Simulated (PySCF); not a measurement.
**NMR shielding calculation of CH₄BCl₂O (charge −1)**

- system: CH₄BCl₂O, charge −1, SMILES CO[BH-](Cl)Cl
- method: GIAO PBE0/pcSseg-1 NMR shielding, non-relativistic, gas phase (PySCF 2.14.0)

The geometry comes from this level: PBE0-D3(BJ)/ma-def2-SVP. Figures and captions count atoms from 1; the log counts them from 0 in places.

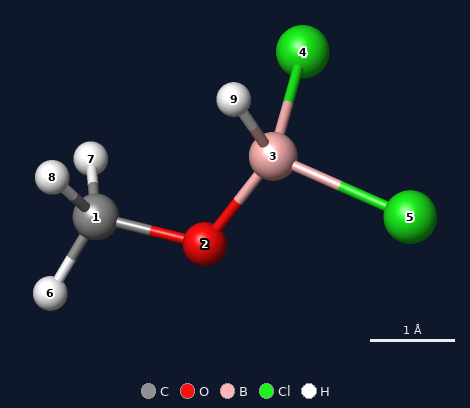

The input geometry (ball-and-stick view, seen at a tilt; atoms are numbered from 1 in the order of the input). Bond lengths as drawn: B–Cl 1.89 to 1.96 Å, B–H 1.23 Å, B–O 1.42 Å, C–H 1.10 to 1.11 Å and C–O 1.38 Å.

## The input
```
{"job": {"kind": "nmr", "xc": "PBE0", "basis": "pcSseg-1", "pop": false}, "charge": -1, "multiplicity": 1}
C     -1.010965    -0.345382     0.114252
O      0.294994    -0.629449    -0.244515
B      1.285066     0.291232     0.184678
Cl     1.085436     1.986759    -0.780846
Cl     2.985331    -0.423095    -0.228500
H     -1.665155    -1.174442    -0.210766
H     -1.377415     0.588570    -0.357300
H     -1.128491    -0.225588     1.212825
H      1.243346     0.594663     1.373600
```

The first line tells a small driver script what to run in PySCF; the rest is the geometry in Å.

Run on 1 CPU thread, shared host.

Launch command:
```bash
OMP_NUM_THREADS=1 python <driver script> task.json out
```

## What the program printed
```
coarse grid: 8992 points
cycle   1  E = -1060.5169838200  dE =  2.608e-01  |g| = 6.506e-01  |ddm| = 2.455e+00
cycle   2  E = -1060.4426190455  dE =  7.436e-02  |g| = 9.494e-01  |ddm| = 1.772e+00
cycle   3  E = -1060.6061725874  dE = -1.636e-01  |g| = 1.116e-01  |ddm| = 1.087e+00
cycle   4  E = -1060.6086763956  dE = -2.504e-03  |g| = 2.964e-02  |ddm| = 1.357e-01
cycle   5  E = -1060.6088180407  dE = -1.416e-04  |g| = 6.453e-03  |ddm| = 3.101e-02
cycle   6  E = -1060.6088273096  dE = -9.269e-06  |g| = 2.800e-03  |ddm| = 8.850e-03
final grid: 78608 points
cycle   7  E = -1060.6452843159  dE = -2.637e-05  |g| = 8.926e-03  |ddm| = 1.783e-02
cycle   8  E = -1060.6452720905  dE =  1.223e-05  |g| = 1.192e-02  |ddm| = 1.318e-02
cycle   9  E = -1060.6452976306  dE = -2.554e-05  |g| = 1.275e-03  |ddm| = 8.776e-03
cycle  10  E = -1060.6452979076  dE = -2.769e-07  |g| = 2.926e-04  |ddm| = 1.368e-03
cycle  11  E = -1060.6452979270  dE = -1.941e-08  |g| = 4.229e-05  |ddm| = 2.582e-04
cycle  12  E = -1060.6452979273  dE = -3.779e-10  |g| = 1.244e-05  |ddm| = 5.148e-05
```

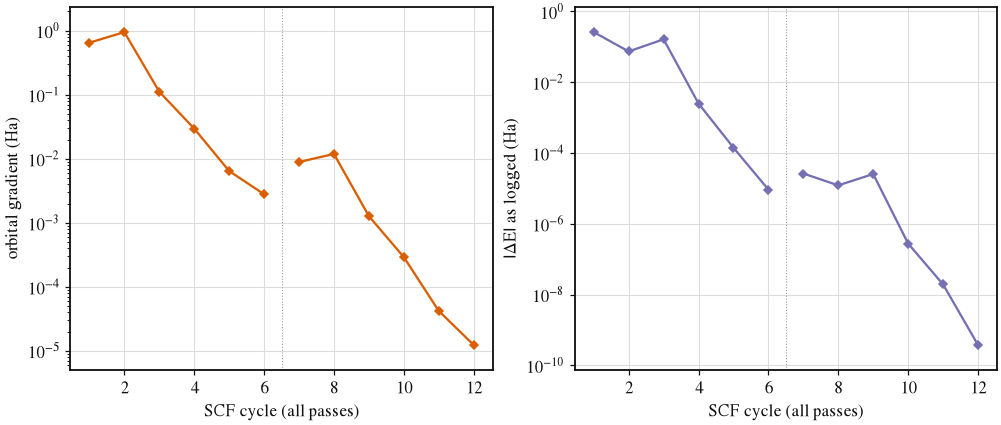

Convergence of the self-consistent field: orbital gradient and size of the energy change against the SCF cycle. The dotted line marks the change from a coarse to the final integration grid. The first 6 cycles use a coarse grid, the final grid takes over at cycle 7, and the field converges after 12 cycles in all.

```
converged SCF energy = -1060.6452979273

GIAO shielding tensors (ppm)
atom      isotropic    diamagn.    paramagn.     s11        s22        s33       span
  0 C      130.546     241.833    -111.287    102.407    108.756    180.474     78.067
  1 O      277.593     393.719    -116.126    213.891    297.631    321.258    107.366
  2 B       94.215     182.465     -88.249     81.735     92.086    108.824     27.089
  3 Cl     910.727    1148.485    -237.757    814.002    853.483   1064.697    250.694
  4 Cl     894.557    1147.914    -253.356    761.525    882.333   1039.814    278.290
  5 H       28.226      28.497      -0.271     23.934     25.984     34.761     10.827
  6 H       27.729      28.694      -0.966     23.036     27.177     32.973      9.936
  7 H       28.402      28.714      -0.312     24.921     25.788     34.496      9.575
  8 H       27.305      28.441      -1.136     24.639     26.951     30.326      5.687
```

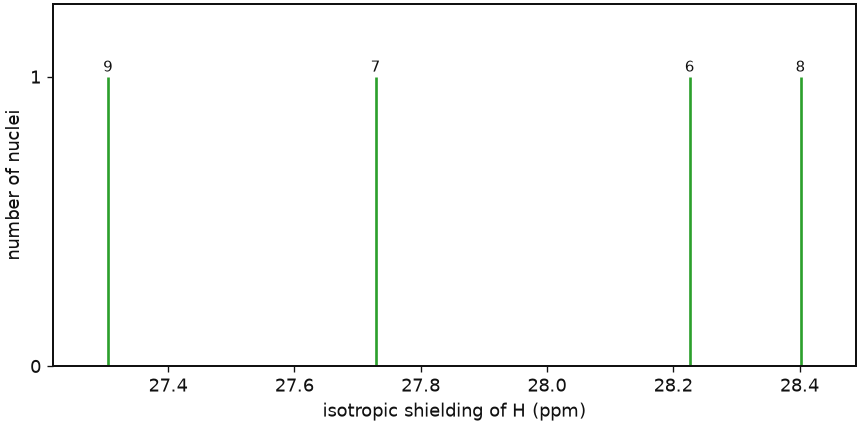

Isotropic shieldings of the hydrogen nuclei in this fixed geometry, labelled by atom number; shielding grows to the right, so chemical shift grows to the left. The least shielded is H9 (27.3 ppm), the most shielded H8 (28.4 ppm).

## Results in brief

- outcome: converged
- total energy: −1060.645298 hartree
- HOMO: −2.60 eV
- LUMO: 5.58 eV
- isotropic shielding, C: 130.5 ppm
- isotropic shielding, O: 277.6 ppm
- isotropic shielding, B: 94.2 ppm
- isotropic shielding, Cl: 894.6 to 910.7 ppm
- isotropic shielding, H: 27.3 to 28.4 ppm
- wall time: 6.2 s
- peak memory: 0.58 GiB

Hardware: one thread of Arm Neoverse V1. The machine was shared with other jobs.
